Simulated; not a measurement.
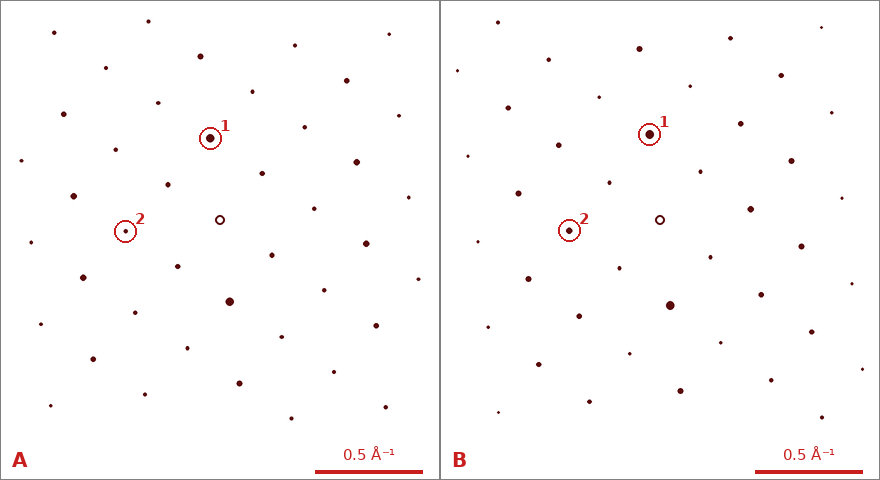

Kinematic electron diffraction patterns (120 kV, B = 0.5 Å², same scale) along [100] of the run's own cell, for the start and the end of one relaxation of YbCl2 with DFT PBE, scalar-relativistic, plane waves, PAW. k mesh 14×14×14. The start is a generated model structure, and the relaxation ends in the nearest stationary point of its symmetry, not necessarily the ground state. Spot 1 is 0 0 -1 and spot 2 is 0 2 -1 in both.

Start structure:

```
CELL_PARAMETERS angstrom
-1.83452 1.83452 4.49007
1.83452 -1.83452 4.49007
1.83452 1.83452 -4.49007
ATOMIC_POSITIONS crystal
Yb 0.00000 0.00000 0.00000
Cl 0.33530 0.33530 0.00000
Cl 0.66470 0.66470 0.00000
```

Which pattern belongs to the start structure, and which to the relaxed one?

Answer. A is the start: its cell gives d(1) = 2.594 Å, d(2) = 2.246 Å and an angle of 90.0°. B is the relaxed structure, with d(1) = 2.479 Å (-4.5 %), d(2) = 2.330 Å (+3.7 %) and 90.0°.

Name reflections whose intensity changes strongly on relaxation.

Answer. 0 2 -1 goes from 6.5 to 30 % of the strongest spot; 0 2 0 goes from 4.6 to 18 % of the strongest spot; 0 1 -1 goes from 11 to 3.7 % of the strongest spot.

What did the relaxation do to the structure and the energy?

Answer. The volume changed by +38.6 % to 27.92 Å³ an atom; with the mean shift removed, the atoms moved by up to 0.69 Å relative to the cell (Cl most); the space group stayed I4/mmm (No. 139); the free energy fell by 170 meV an atom. Relaxed cell: a = 7.252 Å, b = 7.252 Å, c = 7.252 Å, α = 152.03°, β = 152.03°, γ = 39.97°.

The PBE cell relaxation behind this (3 atoms in its input) took 6.2 min of wall time on 2 threads of Arm Neoverse V2, with a peak memory of 0.72 GiB. Command: `dft run input.yaml --threads 2 --pin off --max-ram 2662MiB --backend cpu --events-out ev --progress --plain --runs-dir out`. The host was shared, so the time is rough. The program was a development build.
